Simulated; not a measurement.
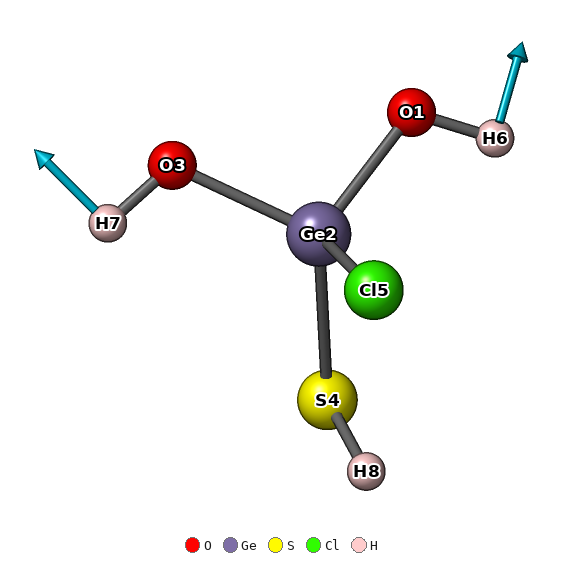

The arrows show one normal mode. Harmonic vibrations computed with RKS PBE0-D4/def2-TZVP at a stationary point of the same level.

Q: Describe the motion.

A: Mostly Ge–O–H bending.

Q: Estimate its harmonic wavenumber.

A: 962 cm⁻¹; it is mode 15 of 18 counted from the lowest.

Run time: the PBE0-D4/def2-TZVP vibrational analysis behind this (8 atoms in its input) took 2.7 min on 4 threads of Arm Neoverse V1. The host was shared, and the program was a development build.
